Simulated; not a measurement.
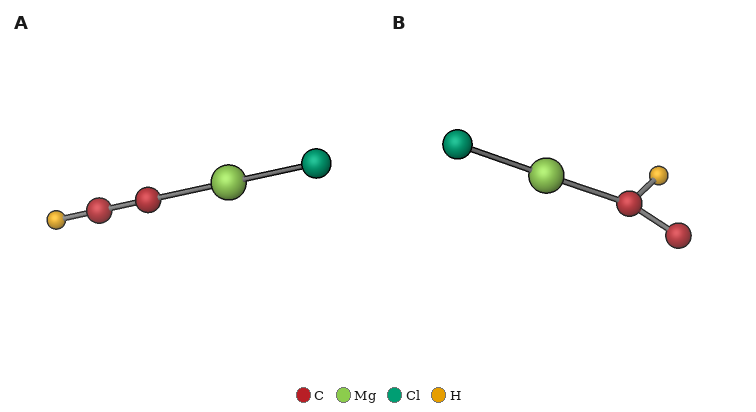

2 stationary structures of one formula. Geometries: PBE0-D4/def2-TZVP. Electronic energies: ωB97M-V/def2-TZVPP, without zero-point energy. No frequency run is at hand to confirm each as a minimum.

**Rank them by energy, lowest first.**

A is lowest (C∞v); B lies 1.732 eV above it.

Give E(B) − E(A) in eV at these levels too: RHF-CCSD(T) (frozen core)/def2-TZVPP; ωB97M-V/def2-TZVPP; PBE-D4/def2-TZVPP; B3LYP-D4/def2-TZVPP; r2SCAN-D4/def2-TZVPP; PBE0-D4/def2-TZVP; PBE0-D4/def2-TZVPP.

```
                               level  E(B) − E(A) (eV)
RHF-CCSD(T) (frozen core)/def2-TZVPP            +1.872
                  ωB97M-V/def2-TZVPP            +1.732
                   PBE-D4/def2-TZVPP            +1.833
                 B3LYP-D4/def2-TZVPP            +1.872
                r2SCAN-D4/def2-TZVPP            +1.844
                   PBE0-D4/def2-TZVP            +1.821
                  PBE0-D4/def2-TZVPP            +1.817
```

Cost: 14 timed runs behind this (inputs of 5 atoms) needed 1.2 to 22 s of wall time each (median 2.5 s), on 2 threads of Arm Neoverse V2. For example: PBE-D4/def2-TZVPP (2 runs), 1.2 s each; PBE0-D4/def2-TZVP, 17 s. Each time covers all that its run computed. The hosts were shared, and the program was a development build.
